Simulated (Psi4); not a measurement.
Run report: CF3 (charge +1), geometry relaxation (part 1 of 3)

- system: CF3, charge +1
- method: HF/def2-SVP, RHF (Psi4 1.11)

The geometry comes from this level: PBE0-D4/def2-TZVP.

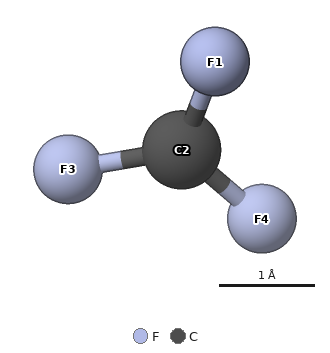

The input geometry (ball-and-stick view, seen at an oblique angle; atoms are numbered from 1 in the order of the input).

### Input file (cf3.in)
```
memory 1600 MB

molecule m {
  1 1
  F      0.698600    -0.114600     1.005400
  C      0.000000     0.000000     0.000000
  F     -0.609500    -0.973400    -0.439400
  F     -0.089000     1.088000    -0.566000
  symmetry c1
}

set {
  basis def2-SVP
}

optimize('hf')
print_variables()
```

Command:
```bash
psi4 cf3.in cf3.out -n 1
```

### Output
```
Psi4 1.11 release

gradient() will perform analytic gradient computation.

   => Loading Basis Set <=

    Name: DEF2-SVP
    Role: ORBITAL
    Keyword: BASIS

         ---------------------------------------------------------
                                   SCF
                              RHF Reference
                        1 Threads,   1525 MiB Core
         ---------------------------------------------------------

  ==> Geometry <==

    Molecular point group: c1
    Full point group: C1

    Geometry (in Angstrom), charge = 1, multiplicity = 1:

       Center              X                  Y                   Z               Mass
    ------------   -----------------  -----------------  -----------------  -----------------
         F            0.698572464171    -0.114600000000     1.005400000000    18.998403162730
         C           -0.000027535829    -0.000000000000     0.000000000000    12.000000000000
         F           -0.609527535829    -0.973400000000    -0.439400000000    18.998403162730
         F           -0.089027535829     1.088000000000    -0.566000000000    18.998403162730

  Running in c1 symmetry.

  Rotational constants: A =      0.39125  B =      0.39120  C =      0.19561 [cm^-1]
  Rotational constants: A =  11729.33360  B =  11727.96025  C =   5864.32344 [MHz]
  Nuclear repulsion =  130.092792016670501

  Charge       = 1
  Multiplicity = 1
  Electrons    = 32
  Nalpha       = 16
  Nbeta        = 16

  ==> Algorithm <==

  SCF Algorithm Type is DF.
  DIIS enabled.
  MOM disabled.
  Fractional occupation disabled.
  Guess Type is SAD.
  Energy threshold   = 1.00e-08
  Density threshold  = 1.00e-08
  Integral threshold = 1.00e-12

  ==> Primary Basis <==

  Basis Set: DEF2-SVP
    Blend: DEF2-SVP
    Number of shells: 24
    Number of basis functions: 56
    Number of Cartesian functions: 60
    Spherical Harmonics?: true
    Max angular momentum: 2

   => Loading Basis Set <=

    Name: (DEF2-SVP AUX)
    Role: JKFIT
    Keyword: DF_BASIS_SCF

  ==> Integral Setup <==

  DFHelper Memory: AOs need 0.008 GiB; user supplied 1.118 GiB.
  SCF_SUBTYPE=INCORE selected. In-core MEM_DF algorithm will be used.
  Using in-core AOs.

  ==> MemDFJK: Density-Fitted J/K Matrices <==

    J tasked:                   Yes
    K tasked:                   Yes
    wK tasked:                   No
    Memory [MiB]:              1144
    Algorithm:                 Core
    Schwarz Cutoff:           1E-12
    Mask sparsity (%):       0.1913
    Fitting Condition:        1E-10

   => Auxiliary Basis Set <=

  Basis Set: (DEF2-SVP AUX)
    Blend: DEF2-UNIVERSAL-JKFIT
    Number of shells: 100
    Number of basis functions: 306
    Number of Cartesian functions: 368
    Spherical Harmonics?: true
    Max angular momentum: 4

  Minimum eigenvalue in the overlap matrix is 2.6228287519E-02.
  Reciprocal condition number of the overlap matrix is 7.1032975963E-03.
    Using symmetric orthogonalization.

  ==> Pre-Iterations <==

  SCF Guess: Superposition of Atomic Densities via on-the-fly atomic UHF (no occupation information).

   -------------------------
    Irrep   Nso     Nmo
   -------------------------
     A         56      56
   -------------------------
    Total      56      56
   -------------------------

  ==> Iterations <==

                           Total Energy        Delta E     RMS |[F,P]|

   @DF-RHF iter SAD:  -335.84130823497713   -3.35841e+02   0.00000e+00
   @DF-RHF iter   1:  -335.39608422231379    4.45224e-01   1.05295e-02 DIIS/ADIIS
   @DF-RHF iter   2:  -335.50357706507833   -1.07493e-01   5.36276e-03 DIIS/ADIIS
   @DF-RHF iter   3:  -335.53231332899844   -2.87363e-02   1.00328e-03 DIIS/ADIIS
   @DF-RHF iter   4:  -335.53352873597669   -1.21541e-03   2.38252e-04 DIIS/ADIIS
   @DF-RHF iter   5:  -335.53370120239441   -1.72466e-04   4.73947e-05 DIIS
   @DF-RHF iter   6:  -335.53370933331900   -8.13092e-06   7.67045e-06 DIIS
   @DF-RHF iter   7:  -335.53370952539746   -1.92078e-07   1.34283e-06 DIIS
   @DF-RHF iter   8:  -335.53370953141780   -6.02034e-09   1.64505e-07 DIIS
   @DF-RHF iter   9:  -335.53370953147851   -6.07088e-11   2.64651e-08 DIIS
   @DF-RHF iter  10:  -335.53370953147959   -1.08002e-12   1.07484e-08 DIIS
   @DF-RHF iter  11:  -335.53370953147976   -1.70530e-13   1.03519e-09 DIIS
  Energy and wave function converged.

  ==> Post-Iterations <==

    Orbital Energies [Eh]
    ---------------------

    Doubly Occupied:

       1A    -26.741456     2A    -26.741454     3A    -26.741297
       4A    -11.967143     5A     -2.151361     6A     -2.048530
       7A     -2.048526     8A     -1.325638     9A     -1.251888
      10A     -1.251883    11A     -1.197496    12A     -1.085300
      13A     -1.085292    14A     -1.058775    15A     -1.058772
      16A     -1.036446

    Virtual:

      17A     -0.213299    18A     -0.053242    19A      0.167011
      20A      0.167039    21A      0.276961    22A      0.278188
      23A      0.377102    24A      0.377107    25A      1.018266
      26A      1.028701    27A      1.028705    28A      1.101137
      29A      1.101153    30A      1.256636    31A      1.256663
      32A      1.295452    33A      1.353330    34A      1.454839
      35A      1.454840    36A      1.484028    37A      1.712675
      38A      1.712677    39A      1.861403    40A      2.045929
      41A      2.046027    42A      2.995553    43A      3.013463
      44A      3.013468    45A      3.019661    46A      3.032582
      47A      3.032587    48A      3.103907    49A      3.202327
      50A      3.552623    51A      3.552654    52A      3.636582
      53A      3.636614    54A      3.997904    55A      4.129997
      56A      4.130004

    Final Occupation by Irrep:
              A
    DOCC [    16 ]
    NA   [    16 ]
    NB   [    16 ]

  @DF-RHF Final Energy:  -335.53370953147976

   => Energetics <=

    Nuclear Repulsion Energy =            130.0927920166705007
    One-Electron Energy =                -713.6704899369276518
    Two-Electron Energy =                 248.0439883887774215
    Total Energy =                       -335.5337095314797580

Computation Completed

Properties will be evaluated at   0.000000,   0.000000,   0.000000 [a0]

Properties computed using the SCF density matrix

 Multipole Moments:

 ------------------------------------------------------------------------------------
     Multipole            Electronic (a.u.)      Nuclear  (a.u.)        Total (a.u.)
 ------------------------------------------------------------------------------------

 L = 1.  Multiply by 2.5417464519 to convert [e a0] to [Debye]
 Dipole X            :         -0.0000509           -0.0000164           -0.0000673
 Dipole Y            :          0.0000133            0.0000000            0.0000133
 Dipole Z            :          0.0000040            0.0000000            0.0000040
 Magnitude           :                                                    0.0000687

 ------------------------------------------------------------------------------------

	total time  =          0 seconds =       0.00 minutes

         ------------------------------------------------------------
                                   SCF GRAD
         ------------------------------------------------------------

  ==> Geometry <==

    Molecular point group: c1
    Full point group: C1

    Geometry (in Angstrom), charge = 1, multiplicity = 1:

       Center              X                  Y                   Z               Mass
    ------------   -----------------  -----------------  -----------------  -----------------
         F            0.698572464171    -0.114600000000     1.005400000000    18.998403162730
         C           -0.000027535829    -0.000000000000     0.000000000000    12.000000000000
         F           -0.609527535829    -0.973400000000    -0.439400000000    18.998403162730
         F           -0.089027535829     1.088000000000    -0.566000000000    18.998403162730

  Nuclear repulsion =  130.092792016670501

  ==> Basis Set <==

  Basis Set: DEF2-SVP
    Blend: DEF2-SVP
    Number of shells: 24
    Number of basis functions: 56
    Number of Cartesian functions: 60
    Spherical Harmonics?: true
    Max angular momentum: 2

  ==> DFJKGrad: Density-Fitted SCF Gradients <==

    Gradient:                    1
    J tasked:                  Yes
    K tasked:                  Yes
    wK tasked:                  No
    Integrals threads:           1
    Memory [MiB]:             1144
    Schwarz Cutoff:          1E-12
    Fitting Condition:       1E-10

   => Auxiliary Basis Set <=

  Basis Set: (DEF2-SVP AUX)
    Blend: DEF2-UNIVERSAL-JKFIT
    Number of shells: 100
    Number of basis functions: 306
    Number of Cartesian functions: 368
    Spherical Harmonics?: true
    Max angular momentum: 4

  -Total Gradient:
     Atom            X                  Y                   Z
    ------   -----------------  -----------------  -----------------
       1        0.021795532262    -0.003565738317     0.031355564855
       2       -0.000009759422     0.000012266972     0.000009417542
       3       -0.019024335231    -0.030400306499    -0.013715684338
       4       -0.002761437608     0.033953777844    -0.017649298062

	total time  =          0 seconds =       0.00 minutes

    			-----------------------------------------

    			 OPTKING 3.0: for geometry optimizations

    			        with contributions from

    			-----------------------------------------

	                            ===> Fragment 1 <==

	 Z (Atomic Numbers)          Masses                          Geom
	       9.000000            18.998403          1.32011064 -0.21656261  1.89993065
	       6.000000            12.000000         -0.00005204 -0.00000000  0.00000000
	       9.000000            18.998403         -1.15184011 -1.83945941 -0.83034566
	       9.000000            18.998403         -0.16823766  2.05602202 -1.06958499

	 - Coordinate -           - BOHR/RAD -       - ANG/DEG -
	 R(1,2)           =         2.323675           1.229636
	 R(2,3)           =         2.323726           1.229663
	 R(2,4)           =         2.323688           1.229643
	 B(1,2,3)         =         2.094394         119.999965
	 B(1,2,4)         =         2.094327         119.996074
	 B(3,2,4)         =         2.094464         120.003960
	 O(1,2,3,4)       =         0.000064           0.003662
	 O(3,2,1,4)       =        -0.000064          -0.003661
	 O(4,2,1,3)       =         0.000064           0.003662

	        --- Internal Coordinate Step in ANG or DEG, aJ/ANG or AJ/DEG ---
	-------------------------------------------------------------------------------
	           Coordinate      Previous         Force          Change          New
	           ----------      --------        ------          ------        ------
	               R(1,2)       1.22964       -0.31598       -0.02213       1.20751
	               R(2,3)       1.22966       -0.31633       -0.02216       1.20751
	               R(2,4)       1.22964       -0.31609       -0.02214       1.20751
	             B(1,2,3)     119.99997       -0.00000       -0.00011     119.99985
	             B(1,2,4)     119.99607        0.00000        0.00513     120.00121
	             B(3,2,4)     120.00396       -0.00000       -0.00503     119.99893
	           O(1,2,3,4)       0.00366       -0.00000       -0.03427      -0.03061
	           O(3,2,1,4)      -0.00366        0.00000        0.03427       0.03061
	           O(4,2,1,3)       0.00366       -0.00000       -0.03427      -0.03061
	-------------------------------------------------------------------------------

	                                 ==> Convergence Check <==

	Measures of convergence in internal coordinates in au.

	Criteria marked as inactive (o), active & met (*), and active & unmet ( ).

	----------------------------------------------------------------------------------------------~
	   Step    Total Energy     Delta E     Max Force     RMS Force      Max Disp      RMS Disp   ~
	----------------------------------------------------------------------------------------------~
	  Convergence Criteria     1.00e-06 *    3.00e-04 *             o    1.20e-03 *             o~
	----------------------------------------------------------------------------------------------~
	     1    -335.53370953   -3.36e+02      3.84e-02      2.22e-02 o    4.19e-02      2.42e-02 o  ~
	----------------------------------------------------------------------------------------------

Next Geometry in Ang
	Fragment 1 (Ang)

	    F   0.6859580408  -0.1125515865   0.9873587891
	    C   0.0001277289  -0.0000344057  -0.0000888604
	    F  -0.5985927779  -0.9558207477  -0.4314597149
	    F  -0.0875031351   1.0684067400  -0.5558102138

    Structure for next step:
    Molecular point group: c1
    Full point group: C1

    Geometry (in Angstrom), charge = 1, multiplicity = 1:

    F            0.685973789775    -0.112555076413     0.987349775684
    C            0.000143477876    -0.000037895551    -0.000097873834
    F           -0.598577028886    -0.955824237619    -0.431468728268
    F           -0.087487386111     1.068403250076    -0.555819227167

gradient() will perform analytic gradient computation.

  ==> Geometry <==

    Molecular point group: c1
    Full point group: C1

    Geometry (in Angstrom), charge = 1, multiplicity = 1:

       Center              X                  Y                   Z               Mass
    ------------   -----------------  -----------------  -----------------  -----------------
         F            0.685973789775    -0.112555076413     0.987349775684    18.998403162730
         C            0.000143477876    -0.000037895551    -0.000097873834    12.000000000000
         F           -0.598577028886    -0.955824237619    -0.431468728268    18.998403162730
         F           -0.087487386111     1.068403250076    -0.555819227167    18.998403162730

  Running in c1 symmetry.

  Rotational constants: A =      0.40571  B =      0.40570  C =      0.20285 [cm^-1]
  Rotational constants: A =  12162.84340  B =  12162.51314  C =   6081.33920 [MHz]
  Nuclear repulsion =  132.478037785975033

  Charge       = 1
  Multiplicity = 1
  Electrons    = 32
  Nalpha       = 16
  Nbeta        = 16

  ==> Algorithm <==

  SCF Algorithm Type is DF.
  DIIS enabled.
  MOM disabled.
  Fractional occupation disabled.
  Guess Type is READ.
  Energy threshold   = 1.00e-08
  Density threshold  = 1.00e-08
  Integral threshold = 1.00e-12

   => Loading Basis Set <=

    Name: DEF2-SVP
    Role: ORBITAL
    Keyword: BASIS

  Reading orbitals from file scr/cf3.m.20234.180.npy, no projection.

   => Auxiliary Basis Set <=
```

Time and hardware: the Psi4 run behind this (4 atoms in its input) needed 2.8 s (wall time) on one thread of Intel Xeon 6975P-C (Granite Rapids). The host was shared with other jobs, which can slow a run.
